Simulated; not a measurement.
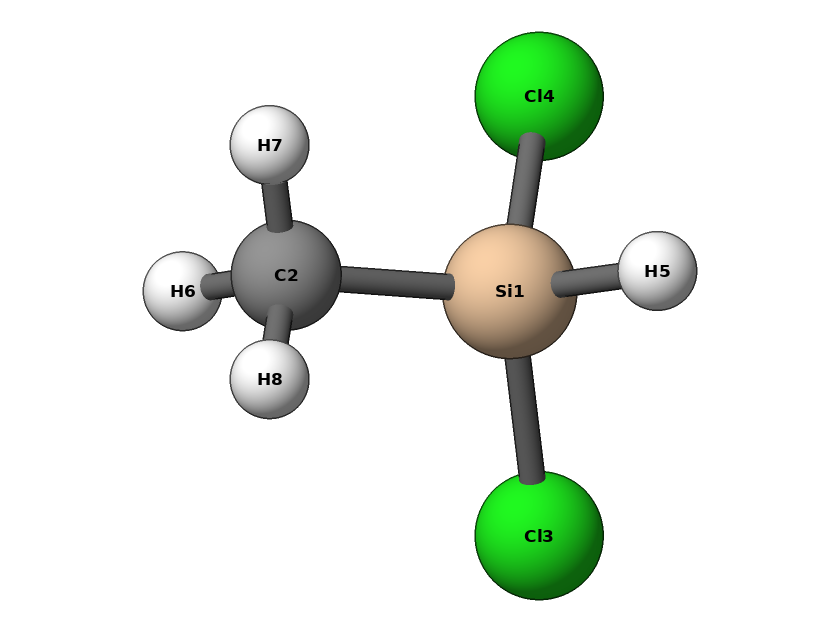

The questions are on Mulliken charges. The geometry was computed by an optimisation with PBE0-D4/def2-TZVP. Method: RKS PBE0-D4/def2-TZVP.

List the Mulliken charges.

| atom | value (e) |
| --- | --- |
| Si1 | 0.50 |
| C2 | −0.48 |
| Cl3 | −0.23 |
| Cl4 | −0.23 |
| H5 | −0.01 |
| H6 | 0.15 |
| H7 | 0.15 |
| H8 | 0.15 |

Mulliken values depend strongly on the basis set and can even reverse the polarity of a bond.

Cost: the PBE0-D4/def2-TZVP relaxation behind this (8 atoms in its input) took 2.4 s of wall time on 4 threads of AMD EPYC 9R45. The host was shared, and the program was a development build.
